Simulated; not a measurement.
## Molecular dynamics, with input and output: BNH4F2 (part 1 of 3)

System: BNH4F2.
Method: RKS BHLYP-D4/def2-SVP.

It belongs to a series of runs on one base structure; here: dynamics from the highest image of the converged band. Figures and captions count atoms from 1; the log counts them from 0 in places.

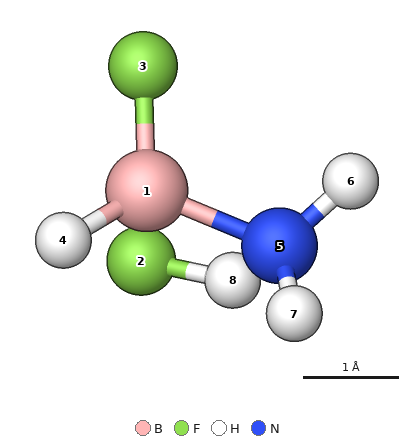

The structure as given in the input (ball-and-stick view, seen at an oblique angle; atoms are numbered from 1 in the order of the input).

### Results in brief

- outcome: finished
- mean temperature over the second half: 1077 K
- trajectory: 200 steps, 100 fs
- ensemble: nve
- temperature in the input: 300.0 K
- time step: 0.5 fs
- potential energy (last step): −7659.1839 eV
- mean-field energy (last step): −7659.0886 eV
- largest force (length of the vector) (last step): 3.462 eV/Å
- hardware: 1 thread of Arm Neoverse V1, 24 GiB of memory available, shared host
- wall time: 8.9 min
- peak memory: 0.14 GiB

### Notes

So short a trajectory is not equilibrated.

### Input
```yaml
crystal:
  periodic: [false, false, false]
  atoms:
    - { symbol: B, position_ang: [0.029296, 0.405657, -0.016106] }
    - { symbol: F, position_ang: [-0.346038, -0.251133, 1.557222] }
    - { symbol: F, position_ang: [1.194593, -0.147825, -0.34992] }
    - { symbol: H, position_ang: [-0.942642, 0.197497, -0.680504] }
    - { symbol: "N", position_ang: [0.146998, 1.739014, 0.695557] }
    - { symbol: H, position_ang: [1.077414, 2.132921, 0.720463] }
    - { symbol: H, position_ang: [-0.531838, 2.446862, 0.460677] }
    - { symbol: H, position_ang: [-0.168183, 0.815507, 1.645509] }
basis:
  gaussian: { orbitals: def2-SVP }
hamiltonian:
  xc: { name: BHLYP }
  dispersion: d4
md:
  timestep: 0.5
  n_steps: 200
  ensemble: nve
  temperature: 300.0
  initial_velocities: maxwell_boltzmann
  seed: 10976
```

Command:
```bash
dft run input.yaml --threads 1 --pin off --max-ram 2048MiB --backend cpu --events-out ev --progress --plain --runs-dir out
```

### Output
```
Engine: dft, aarch64-unknown-linux-gnu
Functional definition: BHLYP
  parameter a = 0.5
  exchange = (1 - a)*b88_x + a*exact_x
  correlation = lyp_c
825 factors; integrals over basis functions are off by at most 3.4e-4 eV
mean field evaluation 1: about -7654.7399 eV, gradient 4.5e1 eV
mean field evaluation 2: about -7655.4330 eV, gradient 4.1e1 eV
mean field evaluation 4: about -7658.2278 eV, gradient 8.1e-1 eV
mean field evaluation 8: about -7658.3219 eV, gradient 8.1e-2 eV
mean field evaluation 16: about -7658.3219 eV, gradient 2.6e-5 eV
mean field -7658.32188096 eV, -281.4381381283 hartree, gradient 2.6e-5 eV, S^2 0.000000; 0 other end points of the search recorded, 0 dependent functions left out
the calculation of the forces begins
reference -7658.32201014 eV, -281.4381428754 hartree; 17, 17 occupied and 59, 59 virtual orbitals, 825 factors
md step     0: t =     0.00 fs  T =   300.0 K  F+E_penalty+E_count = -7658.41906360 eV  E_kin = 0.232668 eV  conserved = -7658.18639561 eV  (26 SCF iters)
these checks for a lower state are left out or cut short: starts, cluster_reference, orbital_swaps, neighbouring_geometries, increment
825 factors; integrals over basis functions are off by at most 3.2e-4 eV
mean field -7658.31763459 eV, -281.4379820772 hartree, gradient 1.7e-5 eV, S^2 0.000000; 0 other end points of the search recorded, 0 dependent functions left out
the calculation of the forces begins
reference -7658.31776368 eV, -281.4379868210 hartree; 17, 17 occupied and 59, 59 virtual orbitals, 825 factors
md step     1: t =     0.50 fs  T =   294.6 K  F+E_penalty+E_count = -7658.41477410 eV  E_kin = 0.228505 eV  conserved = -7658.18626956 eV  (33 SCF iters, 3 dispersion substeps)
[... from here on the SCF iterations and repeated set-up lines of each step are left out, up to the last step ...]
md step     2: t =     1.00 fs  T =   280.2 K  F+E_penalty+E_count = -7658.40332680 eV  E_kin = 0.217283 eV  conserved = -7658.18604410 eV  (33 SCF iters, 3 dispersion substeps)
md step     3: t =     1.50 fs  T =   260.8 K  F+E_penalty+E_count = -7658.38804397 eV  E_kin = 0.202250 eV  conserved = -7658.18579351 eV  (33 SCF iters, 3 dispersion substeps)
md step     4: t =     2.00 fs  T =   241.2 K  F+E_penalty+E_count = -7658.37266958 eV  E_kin = 0.187065 eV  conserved = -7658.18560445 eV  (33 SCF iters, 3 dispersion substeps)
md step     5: t =     2.50 fs  T =   225.0 K  F+E_penalty+E_count = -7658.36005007 eV  E_kin = 0.174525 eV  conserved = -7658.18552517 eV  (32 SCF iters, 3 dispersion substeps)
md step     6: t =     3.00 fs  T =   213.9 K  F+E_penalty+E_count = -7658.35139858 eV  E_kin = 0.165863 eV  conserved = -7658.18553548 eV  (33 SCF iters, 3 dispersion substeps)
md step     7: t =     3.50 fs  T =   207.6 K  F+E_penalty+E_count = -7658.34657095 eV  E_kin = 0.161003 eV  conserved = -7658.18556794 eV  (33 SCF iters, 3 dispersion substeps)
md step     8: t =     4.00 fs  T =   205.7 K  F+E_penalty+E_count = -7658.34508075 eV  E_kin = 0.159527 eV  conserved = -7658.18555347 eV  (32 SCF iters, 3 dispersion substeps)
md step     9: t =     4.50 fs  T =   208.5 K  F+E_penalty+E_count = -7658.34715505 eV  E_kin = 0.161693 eV  conserved = -7658.18546188 eV  (33 SCF iters, 3 dispersion substeps)
md step    10: t =     5.00 fs  T =   217.8 K  F+E_penalty+E_count = -7658.35422923 eV  E_kin = 0.168919 eV  conserved = -7658.18531059 eV  (32 SCF iters, 3 dispersion substeps)
md step    11: t =     5.50 fs  T =   236.7 K  F+E_penalty+E_count = -7658.36872048 eV  E_kin = 0.183569 eV  conserved = -7658.18515135 eV  (33 SCF iters, 3 dispersion substeps)
md step    12: t =     6.00 fs  T =   268.5 K  F+E_penalty+E_count = -7658.39326304 eV  E_kin = 0.208210 eV  conserved = -7658.18505303 eV  (32 SCF iters, 3 dispersion substeps)
md step    13: t =     6.50 fs  T =   315.4 K  F+E_penalty+E_count = -7658.42967961 eV  E_kin = 0.244590 eV  conserved = -7658.18508948 eV  (33 SCF iters, 3 dispersion substeps)
md step    14: t =     7.00 fs  T =   377.2 K  F+E_penalty+E_count = -7658.47789960 eV  E_kin = 0.292568 eV  conserved = -7658.18533133 eV  (32 SCF iters, 3 dispersion substeps)
md step    15: t =     7.50 fs  T =   450.2 K  F+E_penalty+E_count = -7658.53498974 eV  E_kin = 0.349162 eV  conserved = -7658.18582772 eV  (31 SCF iters, 3 dispersion substeps)
md step    16: t =     8.00 fs  T =   526.1 K  F+E_penalty+E_count = -7658.59460218 eV  E_kin = 0.408044 eV  conserved = -7658.18655838 eV  (27 SCF iters, 3 dispersion substeps)
md step    17: t =     8.50 fs  T =   593.4 K  F+E_penalty+E_count = -7658.64755573 eV  E_kin = 0.460210 eV  conserved = -7658.18734529 eV  (31 SCF iters, 3 dispersion substeps)
md step    18: t =     9.00 fs  T =   640.8 K  F+E_penalty+E_count = -7658.68474727 eV  E_kin = 0.496967 eV  conserved = -7658.18778011 eV  (31 SCF iters, 3 dispersion substeps)
md step    19: t =     9.50 fs  T =   665.1 K  F+E_penalty+E_count = -7658.70315106 eV  E_kin = 0.515805 eV  conserved = -7658.18734561 eV  (32 SCF iters, 3 dispersion substeps)
md step    20: t =    10.00 fs  T =   679.2 K  F+E_penalty+E_count = -7658.71266132 eV  E_kin = 0.526735 eV  conserved = -7658.18592654 eV  (31 SCF iters, 3 dispersion substeps)
md step    21: t =    10.50 fs  T =   711.7 K  F+E_penalty+E_count = -7658.73639430 eV  E_kin = 0.552003 eV  conserved = -7658.18439086 eV  (32 SCF iters, 3 dispersion substeps)
md step    22: t =    11.00 fs  T =   790.6 K  F+E_penalty+E_count = -7658.79732511 eV  E_kin = 0.613147 eV  conserved = -7658.18417837 eV  (33 SCF iters, 3 dispersion substeps)
md step    23: t =    11.50 fs  T =   918.6 K  F+E_penalty+E_count = -7658.89819353 eV  E_kin = 0.712440 eV  conserved = -7658.18575386 eV  (33 SCF iters, 3 dispersion substeps)
md step    24: t =    12.00 fs  T =  1067.1 K  F+E_penalty+E_count = -7659.01556112 eV  E_kin = 0.827599 eV  conserved = -7658.18796210 eV  (32 SCF iters, 3 dispersion substeps)
md step    25: t =    12.50 fs  T =  1195.1 K  F+E_penalty+E_count = -7659.11620445 eV  E_kin = 0.926882 eV  conserved = -7658.18932275 eV  (32 SCF iters, 3 dispersion substeps)
md step    26: t =    13.00 fs  T =  1275.6 K  F+E_penalty+E_count = -7659.17861040 eV  E_kin = 0.989289 eV  conserved = -7658.18932189 eV  (32 SCF iters, 3 dispersion substeps)
md step    27: t =    13.50 fs  T =  1306.3 K  F+E_penalty+E_count = -7659.20145199 eV  E_kin = 1.013105 eV  conserved = -7658.18834681 eV  (32 SCF iters, 3 dispersion substeps)
md step    28: t =    14.00 fs  T =  1304.5 K  F+E_penalty+E_count = -7659.19874910 eV  E_kin = 1.011723 eV  conserved = -7658.18702640 eV  (32 SCF iters, 3 dispersion substeps)
md step    29: t =    14.50 fs  T =  1295.6 K  F+E_penalty+E_count = -7659.19065134 eV  E_kin = 1.004820 eV  conserved = -7658.18583085 eV  (31 SCF iters, 3 dispersion substeps)
md step    30: t =    15.00 fs  T =  1303.6 K  F+E_penalty+E_count = -7659.19602245 eV  E_kin = 1.011012 eV  conserved = -7658.18500998 eV  (31 SCF iters, 3 dispersion substeps)
md step    31: t =    15.50 fs  T =  1345.5 K  F+E_penalty+E_count = -7659.22820375 eV  E_kin = 1.043540 eV  conserved = -7658.18466420 eV  (31 SCF iters, 3 dispersion substeps)
md step    32: t =    16.00 fs  T =  1429.0 K  F+E_penalty+E_count = -7659.29311825 eV  E_kin = 1.108293 eV  conserved = -7658.18482498 eV  (30 SCF iters, 3 dispersion substeps)
md step    33: t =    16.50 fs  T =  1551.3 K  F+E_penalty+E_count = -7659.38860436 eV  E_kin = 1.203106 eV  conserved = -7658.18549873 eV  (30 SCF iters, 3 dispersion substeps)
md step    34: t =    17.00 fs  T =  1699.0 K  F+E_penalty+E_count = -7659.50432541 eV  E_kin = 1.317657 eV  conserved = -7658.18666886 eV  (25 SCF iters, 3 dispersion substeps)
md step    35: t =    17.50 fs  T =  1849.0 K  F+E_penalty+E_count = -7659.62225849 eV  E_kin = 1.434019 eV  conserved = -7658.18823988 eV  (30 SCF iters, 3 dispersion substeps)
md step    36: t =    18.00 fs  T =  1971.1 K  F+E_penalty+E_count = -7659.71862572 eV  E_kin = 1.528708 eV  conserved = -7658.18991765 eV  (30 SCF iters, 3 dispersion substeps)
md step    37: t =    18.50 fs  T =  2034.6 K  F+E_penalty+E_count = -7659.76900600 eV  E_kin = 1.577927 eV  conserved = -7658.19107936 eV  (30 SCF iters, 3 dispersion substeps)
md step    38: t =    19.00 fs  T =  2020.9 K  F+E_penalty+E_count = -7659.75817684 eV  E_kin = 1.567306 eV  conserved = -7658.19087099 eV  (30 SCF iters, 3 dispersion substeps)
md step    39: t =    19.50 fs  T =  1938.6 K  F+E_penalty+E_count = -7659.69239929 eV  E_kin = 1.503488 eV  conserved = -7658.18891106 eV  (31 SCF iters, 3 dispersion substeps)
md step    40: t =    20.00 fs  T =  1827.2 K  F+E_penalty+E_count = -7659.60341739 eV  E_kin = 1.417094 eV  conserved = -7658.18632314 eV  (30 SCF iters, 3 dispersion substeps)
md step    41: t =    20.50 fs  T =  1734.7 K  F+E_penalty+E_count = -7659.53071890 eV  E_kin = 1.345337 eV  conserved = -7658.18538185 eV  (31 SCF iters, 3 dispersion substeps)
md step    42: t =    21.00 fs  T =  1679.0 K  F+E_penalty+E_count = -7659.48919430 eV  E_kin = 1.302176 eV  conserved = -7658.18701848 eV  (30 SCF iters, 3 dispersion substeps)
md step    43: t =    21.50 fs  T =  1633.3 K  F+E_penalty+E_count = -7659.45628226 eV  E_kin = 1.266732 eV  conserved = -7658.18954986 eV  (30 SCF iters, 3 dispersion substeps)
md step    44: t =    22.00 fs  T =  1553.0 K  F+E_penalty+E_count = -7659.39520435 eV  E_kin = 1.204418 eV  conserved = -7658.19078681 eV  (30 SCF iters, 3 dispersion substeps)
md step    45: t =    22.50 fs  T =  1413.9 K  F+E_penalty+E_count = -7659.28664314 eV  E_kin = 1.096531 eV  conserved = -7658.19011187 eV  (30 SCF iters, 3 dispersion substeps)
md step    46: t =    23.00 fs  T =  1226.5 K  F+E_penalty+E_count = -7659.13946751 eV  E_kin = 0.951240 eV  conserved = -7658.18822770 eV  (30 SCF iters, 3 dispersion substeps)
md step    47: t =    23.50 fs  T =  1025.8 K  F+E_penalty+E_count = -7658.98167636 eV  E_kin = 0.795597 eV  conserved = -7658.18607930 eV  (30 SCF iters, 3 dispersion substeps)
md step    48: t =    24.00 fs  T =   853.6 K  F+E_penalty+E_count = -7658.84634117 eV  E_kin = 0.662028 eV  conserved = -7658.18431281 eV  (30 SCF iters, 3 dispersion substeps)
md step    49: t =    24.50 fs  T =   745.3 K  F+E_penalty+E_count = -7658.76125625 eV  E_kin = 0.578013 eV  conserved = -7658.18324359 eV  (31 SCF iters, 3 dispersion substeps)
md step    50: t =    25.00 fs  T =   722.8 K  F+E_penalty+E_count = -7658.74351538 eV  E_kin = 0.560540 eV  conserved = -7658.18297499 eV  (32 SCF iters, 3 dispersion substeps)
md step    51: t =    25.50 fs  T =   791.7 K  F+E_penalty+E_count = -7658.79752956 eV  E_kin = 0.614033 eV  conserved = -7658.18349635 eV  (26 SCF iters, 3 dispersion substeps)
md step    52: t =    26.00 fs  T =   941.6 K  F+E_penalty+E_count = -7658.91502296 eV  E_kin = 0.730286 eV  conserved = -7658.18473744 eV  (30 SCF iters, 3 dispersion substeps)
md step    53: t =    26.50 fs  T =  1147.1 K  F+E_penalty+E_count = -7659.07618121 eV  E_kin = 0.889606 eV  conserved = -7658.18657491 eV  (30 SCF iters, 3 dispersion substeps)
md step    54: t =    27.00 fs  T =  1370.8 K  F+E_penalty+E_count = -7659.25188721 eV  E_kin = 1.063115 eV  conserved = -7658.18877200 eV  (30 SCF iters, 3 dispersion substeps)
md step    55: t =    27.50 fs  T =  1569.3 K  F+E_penalty+E_count = -7659.40796573 eV  E_kin = 1.217118 eV  conserved = -7658.19084799 eV  (30 SCF iters, 3 dispersion substeps)
md step    56: t =    28.00 fs  T =  1703.6 K  F+E_penalty+E_count = -7659.51324590 eV  E_kin = 1.321267 eV  conserved = -7658.19197866 eV  (30 SCF iters, 3 dispersion substeps)
md step    57: t =    28.50 fs  T =  1754.9 K  F+E_penalty+E_count = -7659.55229572 eV  E_kin = 1.361024 eV  conserved = -7658.19127181 eV  (30 SCF iters, 3 dispersion substeps)
md step    58: t =    29.00 fs  T =  1739.4 K  F+E_penalty+E_count = -7659.53776998 eV  E_kin = 1.349028 eV  conserved = -7658.18874206 eV  (30 SCF iters, 3 dispersion substeps)
md step    59: t =    29.50 fs  T =  1704.6 K  F+E_penalty+E_count = -7659.50816883 eV  E_kin = 1.321988 eV  conserved = -7658.18618037 eV  (30 SCF iters, 3 dispersion substeps)
md step    60: t =    30.00 fs  T =  1695.4 K  F+E_penalty+E_count = -7659.50077123 eV  E_kin = 1.314880 eV  conserved = -7658.18589170 eV  (30 SCF iters, 3 dispersion substeps)
md step    61: t =    30.50 fs  T =  1716.5 K  F+E_penalty+E_count = -7659.51916768 eV  E_kin = 1.331223 eV  conserved = -7658.18794507 eV  (30 SCF iters, 3 dispersion substeps)
md step    62: t =    31.00 fs  T =  1730.4 K  F+E_penalty+E_count = -7659.53221084 eV  E_kin = 1.342061 eV  conserved = -7658.19014953 eV  (30 SCF iters, 3 dispersion substeps)
md step    63: t =    31.50 fs  T =  1694.3 K  F+E_penalty+E_count = -7659.50478864 eV  E_kin = 1.314021 eV  conserved = -7658.19076729 eV  (30 SCF iters, 3 dispersion substeps)
md step    64: t =    32.00 fs  T =  1591.5 K  F+E_penalty+E_count = -7659.42411686 eV  E_kin = 1.234332 eV  conserved = -7658.18978463 eV  (30 SCF iters, 3 dispersion substeps)
md step    65: t =    32.50 fs  T =  1436.3 K  F+E_penalty+E_count = -7659.30200349 eV  E_kin = 1.113937 eV  conserved = -7658.18806690 eV  (30 SCF iters, 3 dispersion substeps)
md step    66: t =    33.00 fs  T =  1259.2 K  F+E_penalty+E_count = -7659.16297112 eV  E_kin = 0.976586 eV  conserved = -7658.18638525 eV  (30 SCF iters, 3 dispersion substeps)
md step    67: t =    33.50 fs  T =  1092.4 K  F+E_penalty+E_count = -7659.03237606 eV  E_kin = 0.847243 eV  conserved = -7658.18513326 eV  (30 SCF iters, 3 dispersion substeps)
md step    68: t =    34.00 fs  T =   961.0 K  F+E_penalty+E_count = -7658.92971221 eV  E_kin = 0.745287 eV  conserved = -7658.18442554 eV  (31 SCF iters, 3 dispersion substeps)
md step    69: t =    34.50 fs  T =   879.3 K  F+E_penalty+E_count = -7658.86621018 eV  E_kin = 0.681947 eV  conserved = -7658.18426299 eV  (26 SCF iters, 3 dispersion substeps)
md step    70: t =    35.00 fs  T =   850.8 K  F+E_penalty+E_count = -7658.84448335 eV  E_kin = 0.659858 eV  conserved = -7658.18462487 eV  (32 SCF iters, 3 dispersion substeps)
md step    71: t =    35.50 fs  T =   868.1 K  F+E_penalty+E_count = -7658.85876930 eV  E_kin = 0.673279 eV  conserved = -7658.18549023 eV  (32 SCF iters, 3 dispersion substeps)
md step    72: t =    36.00 fs  T =   913.8 K  F+E_penalty+E_count = -7658.89547646 eV  E_kin = 0.708697 eV  conserved = -7658.18677904 eV  (32 SCF iters, 3 dispersion substeps)
md step    73: t =    36.50 fs  T =   962.8 K  F+E_penalty+E_count = -7658.93494668 eV  E_kin = 0.746732 eV  conserved = -7658.18821516 eV  (32 SCF iters, 3 dispersion substeps)
md step    74: t =    37.00 fs  T =   989.2 K  F+E_penalty+E_count = -7658.95636152 eV  E_kin = 0.767175 eV  conserved = -7658.18918692 eV  (32 SCF iters, 3 dispersion substeps)
md step    75: t =    37.50 fs  T =   978.2 K  F+E_penalty+E_count = -7658.94747540 eV  E_kin = 0.758634 eV  conserved = -7658.18884121 eV  (32 SCF iters, 3 dispersion substeps)
md step    76: t =    38.00 fs  T =   941.3 K  F+E_penalty+E_count = -7658.91683322 eV  E_kin = 0.730023 eV  conserved = -7658.18681047 eV  (32 SCF iters, 3 dispersion substeps)
md step    77: t =    38.50 fs  T =   919.4 K  F+E_penalty+E_count = -7658.89732158 eV  E_kin = 0.713048 eV  conserved = -7658.18427396 eV  (32 SCF iters, 3 dispersion substeps)
md step    78: t =    39.00 fs  T =   958.9 K  F+E_penalty+E_count = -7658.92723325 eV  E_kin = 0.743659 eV  conserved = -7658.18357467 eV  (32 SCF iters, 3 dispersion substeps)
md step    79: t =    39.50 fs  T =  1071.6 K  F+E_penalty+E_count = -7659.01669486 eV  E_kin = 0.831062 eV  conserved = -7658.18563257 eV  (32 SCF iters, 3 dispersion substeps)
md step    80: t =    40.00 fs  T =  1220.2 K  F+E_penalty+E_count = -7659.13503116 eV  E_kin = 0.946344 eV  conserved = -7658.18868710 eV  (31 SCF iters, 3 dispersion substeps)
md step    81: t =    40.50 fs  T =  1347.3 K  F+E_penalty+E_count = -7659.23541305 eV  E_kin = 1.044884 eV  conserved = -7658.19052916 eV  (32 SCF iters, 3 dispersion substeps)
md step    82: t =    41.00 fs  T =  1414.0 K  F+E_penalty+E_count = -7659.28723964 eV  E_kin = 1.096652 eV  conserved = -7658.19058814 eV  (32 SCF iters, 3 dispersion substeps)
md step    83: t =    41.50 fs  T =  1414.4 K  F+E_penalty+E_count = -7659.28651831 eV  E_kin = 1.096956 eV  conserved = -7658.18956199 eV  (32 SCF iters, 3 dispersion substeps)
md step    84: t =    42.00 fs  T =  1365.2 K  F+E_penalty+E_count = -7659.24702913 eV  E_kin = 1.058765 eV  conserved = -7658.18826383 eV  (32 SCF iters, 3 dispersion substeps)
md step    85: t =    42.50 fs  T =  1290.8 K  F+E_penalty+E_count = -7659.18823887 eV  E_kin = 1.001117 eV  conserved = -7658.18712173 eV  (31 SCF iters, 3 dispersion substeps)
md step    86: t =    43.00 fs  T =  1214.5 K  F+E_penalty+E_count = -7659.12815961 eV  E_kin = 0.941901 eV  conserved = -7658.18625893 eV  (25 SCF iters, 3 dispersion substeps)
md step    87: t =    43.50 fs  T =  1154.1 K  F+E_penalty+E_count = -7659.08075989 eV  E_kin = 0.895054 eV  conserved = -7658.18570558 eV  (30 SCF iters, 3 dispersion substeps)
md step    88: t =    44.00 fs  T =  1121.2 K  F+E_penalty+E_count = -7659.05506874 eV  E_kin = 0.869554 eV  conserved = -7658.18551502 eV  (31 SCF iters, 3 dispersion substeps)
md step    89: t =    44.50 fs  T =  1119.7 K  F+E_penalty+E_count = -7659.05420296 eV  E_kin = 0.868430 eV  conserved = -7658.18577266 eV  (30 SCF iters, 3 dispersion substeps)
md step    90: t =    45.00 fs  T =  1144.5 K  F+E_penalty+E_count = -7659.07413647 eV  E_kin = 0.887599 eV  conserved = -7658.18653737 eV  (30 SCF iters, 3 dispersion substeps)
md step    91: t =    45.50 fs  T =  1180.3 K  F+E_penalty+E_count = -7659.10312186 eV  E_kin = 0.915393 eV  conserved = -7658.18772862 eV  (30 SCF iters, 3 dispersion substeps)
md step    92: t =    46.00 fs  T =  1204.9 K  F+E_penalty+E_count = -7659.12345779 eV  E_kin = 0.934475 eV  conserved = -7658.18898233 eV  (30 SCF iters, 3 dispersion substeps)
md step    93: t =    46.50 fs  T =  1196.6 K  F+E_penalty+E_count = -7659.11763362 eV  E_kin = 0.928055 eV  conserved = -7658.18957862 eV  (30 SCF iters, 3 dispersion substeps)
md step    94: t =    47.00 fs  T =  1148.3 K  F+E_penalty+E_count = -7659.07932005 eV  E_kin = 0.890565 eV  conserved = -7658.18875549 eV  (30 SCF iters, 3 dispersion substeps)
md step    95: t =    47.50 fs  T =  1079.4 K  F+E_penalty+E_count = -7659.02376515 eV  E_kin = 0.837164 eV  conserved = -7658.18660106 eV  (30 SCF iters, 3 dispersion substeps)
md step    96: t =    48.00 fs  T =  1031.6 K  F+E_penalty+E_count = -7658.98476962 eV  E_kin = 0.800087 eV  conserved = -7658.18468221 eV  (30 SCF iters, 3 dispersion substeps)
md step    97: t =    48.50 fs  T =  1039.7 K  F+E_penalty+E_count = -7658.99117406 eV  E_kin = 0.806378 eV  conserved = -7658.18479644 eV  (31 SCF iters, 3 dispersion substeps)
md step    98: t =    49.00 fs  T =  1102.1 K  F+E_penalty+E_count = -7659.04152508 eV  E_kin = 0.854734 eV  conserved = -7658.18679126 eV  (31 SCF iters, 3 dispersion substeps)
md step    99: t =    49.50 fs  T =  1182.7 K  F+E_penalty+E_count = -7659.10606029 eV  E_kin = 0.917232 eV  conserved = -7658.18882785 eV  (31 SCF iters, 3 dispersion substeps)
```
